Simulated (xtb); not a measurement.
Frequency calculation of MoNCl₅ (charge −3) (part 1 of 2)

System: MoNCl₅, charge −3, multiplicity 2.
Method: GFN2-xTB (xtb 6.7.1).

The geometry was optimised with GFN2-xTB.

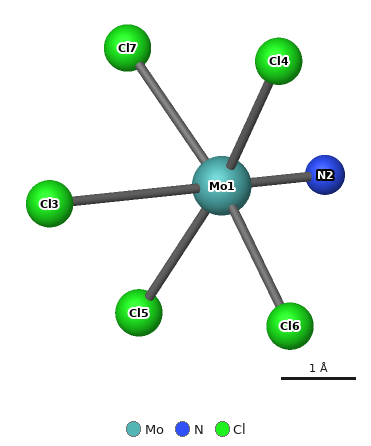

Figure 1. The input geometry (ball-and-stick view, seen at a tilt; atoms are numbered from 1 in the order of the input). Sticks mark near contacts. Bond lengths as drawn: Cl–Mo 2.58 to 2.86 Å and Mo–N 1.71 Å.

## Input (struc.xyz)
```
7

Mo    -0.00265    -0.00033     0.28614
N     -0.01735    -0.00358     2.00066
Cl     0.02244     0.00439    -2.57162
Cl     2.56866     0.00750     0.09355
Cl    -2.57009    -0.00791     0.04886
Cl    -0.00824     2.56943     0.07555
Cl     0.00722    -2.56951     0.06685
```

## File input.inp
```
$chrg -3
$spin 1
$hess
   sccacc=3
$end
```

Run on 1 thread of Intel Xeon @ 2.70GHz, 189 GiB of memory available, shared host.

Launch command:
```bash
xtb struc.xyz --hess -I input.inp > run.log 2> xtb.err
```

## The program's output
```
* xtb version 6.7.1
   ID    Z sym.   atoms
    1   42 Mo     1
    2    7 N      2
    3   17 Cl     3-7

           -------------------------------------------------
          |                Calculation Setup                |
           -------------------------------------------------

          program call               : xtb struc.xyz --hess -I input.inp
          coordinate file            : struc.xyz
          omp threads                :                     1

molecular fragmentation (1/2 indicates fragments):
1111112
# atoms in fragment 1/2:     6     1
 fragment masses (1/2) :      251.78       35.45
CMA distance (Bohr)    :   5.550
constraining FC (au)   :  0.0500

           -------------------------------------------------
          |                 G F N 2 - x T B                 |
           -------------------------------------------------

      * Hamiltonian:
        H0-scaling (s, p, d)           1.850000    2.230000    2.230000
        zeta-weighting                 0.500000
      * Dispersion:
        s8                             2.700000
        a1                             0.520000
        a2                             5.000000
        s9                             5.000000
      * Repulsion:
        kExp                           1.500000    1.000000
        rExp                           1.000000
      * Coulomb:
        alpha                          2.000000
        third order                    shell-resolved
        anisotropic                    true
        a3                             3.000000
        a5                             4.000000
        cn-shift                       1.200000
        cn-exp                         4.000000
        max-rad                        5.000000

          ...................................................
          :                      SETUP                      :
          :.................................................:
          :  # basis functions                  64          :
          :  # atomic orbitals                  58          :
          :  # shells                           20          :
          :  # electrons                        49          :
          :  max. iterations                   250          :
          :  Hamiltonian                  GFN2-xTB          :
          :  restarted?                      false          :
          :  GBSA solvation                  false          :
          :  PC potential                    false          :
          :  electronic temp.          300.0000000     K    :
          :  accuracy                    1.0000000          :
          :  -> integral cutoff          0.2500000E+02      :
          :  -> integral neglect         0.1000000E-07      :
          :  -> SCF convergence          0.1000000E-05 Eh   :
          :  -> wf. convergence          0.1000000E-03 e    :
          :  Broyden damping             0.4000000          :
          :  net charge                         -3          :
          :  unpaired electrons                  1          :
          ...................................................

 iter      E             dE          RMSdq      gap      omega  full diag
   1    -26.5329419 -0.265329E+02  0.284E+01    0.32       0.0  T
   2    -26.2880186  0.244923E+00  0.425E+01    1.79       1.0  T
   3    -27.4528045 -0.116479E+01  0.158E+01    1.24       1.0  T
   4    -28.2579941 -0.805190E+00  0.604E+00    1.71       1.0  T
   5    -28.2789297 -0.209356E-01  0.545E+00    1.78       1.0  T
   6    -27.2856253  0.993304E+00  0.145E+01    0.87       1.0  T
   7    -28.0009134 -0.715288E+00  0.793E+00    2.05       1.0  T
   8    -28.0035559 -0.264249E-02  0.790E+00    2.05       1.0  T
   9    -28.2924018 -0.288846E+00  0.538E+00    1.77       1.0  T
  10    -28.1545524  0.137849E+00  0.623E+00    1.57       1.0  T
  11    -28.2639836 -0.109431E+00  0.463E+00    1.74       1.0  T
  12    -28.3325971 -0.686134E-01  0.258E+00    1.95       1.0  T
  13    -28.3569714 -0.243743E-01  0.146E+00    2.09       1.0  T
  14    -28.3650585 -0.808717E-02  0.835E-01    2.15       1.0  T
  15    -28.3636174  0.144113E-02  0.100E+00    2.14       1.0  T
  16    -28.3637982 -0.180772E-03  0.903E-01    2.14       1.0  T
  17    -28.3045519  0.592462E-01  0.616E+00    2.20       1.0  T
  18    -28.3637343 -0.591824E-01  0.181E+00    2.12       1.0  T
  19    -28.3666555 -0.292121E-02  0.101E+00    2.17       1.0  T
  20    -28.3679016 -0.124607E-02  0.336E-01    2.19       1.0  T
  21    -28.3679756 -0.739672E-04  0.763E-02    2.20       1.0  T
  22    -28.3679756  0.601237E-08  0.159E-01    2.20       1.0  T
  23    -28.3679663  0.928282E-05  0.751E-02    2.20       1.0  T
  24    -28.3679855 -0.191593E-04  0.265E-02    2.20       1.4  T
  25    -28.3679855 -0.475600E-07  0.314E-02    2.20       1.2  T
  26    -28.3679902 -0.465443E-05  0.875E-03    2.20       4.3  T
  27    -28.3679900  0.110187E-06  0.167E-02    2.20       2.3  T
  28    -28.3679902 -0.164056E-06  0.418E-03    2.20       9.0  T
  29    -28.3679903 -0.563718E-07  0.187E-03    2.20      20.2  T
  30    -28.3679903 -0.673814E-08  0.503E-04    2.20      75.1  T
  31    -28.3679903  0.620481E-10  0.158E-04    2.20     238.9  T

   *** convergence criteria satisfied after 31 iterations ***

         #    Occupation            Energy/Eh            Energy/eV
      -------------------------------------------------------------
         1        2.0000           -0.6684848             -18.1904
       ...           ...                  ...                  ...
        19        2.0000           -0.0062362              -0.1697
        20        2.0000           -0.0023354              -0.0635
        21        2.0000           -0.0023354              -0.0635
        22        2.0000            0.0363772               0.9899
        23        2.0000            0.0363773               0.9899
        24        1.9242            0.0704781               1.9178
        25        1.0758            0.0752302               2.0471 (HOMO)
        26                          0.1559813               4.2445 (LUMO)
        27                          0.1559815               4.2445
        28                          0.1737516               4.7280
        29                          0.2428008               6.6069
        30                          0.4380872              11.9210
       ...                                ...                  ...
        58                          1.0720861              29.1729
      -------------------------------------------------------------
                  HL-Gap            0.0807511 Eh            2.1973 eV
             Fermi-level            0.0942300 Eh            2.5641 eV

 SCC (total)                   0 d,  0 h,  0 min,  0.044 sec
 SCC setup                      ...        0 min,  0.000 sec (  0.475%)
 Dispersion                     ...        0 min,  0.000 sec (  0.103%)
 classical contributions        ...        0 min,  0.000 sec (  0.051%)
 integral evaluation            ...        0 min,  0.005 sec ( 10.182%)
 iterations                     ...        0 min,  0.031 sec ( 70.476%)
 molecular gradient             ...        0 min,  0.008 sec ( 17.625%)
 printout                       ...        0 min,  0.000 sec (  1.039%)

         :::::::::::::::::::::::::::::::::::::::::::::::::::::
         ::                     SUMMARY                     ::
         :::::::::::::::::::::::::::::::::::::::::::::::::::::
         :: total energy             -28.331624868621 Eh    ::
         :: gradient norm              0.000057473350 Eh/a0 ::
         :: HOMO-LUMO gap              2.197349097510 eV    ::
         ::.................................................::
         :: SCC energy               -28.367960919662 Eh    ::
         :: -> isotropic ES            0.809435695746 Eh    ::
         :: -> anisotropic ES         -0.078398854920 Eh    ::
         :: -> anisotropic XC         -0.037596123063 Eh    ::
         :: -> dispersion             -0.014209634802 Eh    ::
         :: repulsion energy           0.036336051041 Eh    ::
         :: add. restraining           0.000000000000 Eh    ::
         :: total charge              -3.000000000000 e     ::
         :::::::::::::::::::::::::::::::::::::::::::::::::::::

           -------------------------------------------------
          |                Numerical Hessian                |
           -------------------------------------------------
step length          :   0.00500
SCC accuracy         :   3.00000
Hessian scale factor :   1.00000
frozen atoms in %    :   0.00000    0
RMS gradient         :   0.00006
estimated CPU  time      0.01 min

writing file <hessian>.

 projected vibrational frequencies (cm⁻¹)
eigval :       -0.00    -0.00    -0.00     0.00     0.00     0.00
eigval :       62.04    62.13    69.62    75.06    80.93    95.74
eigval :       95.91   125.14   165.62   179.31   179.34   193.50
eigval :      219.37   219.38  1052.84
           -------------------------------------------------
          |                Property Printout                |
           -------------------------------------------------

    * Orbital Energies and Occupations
```
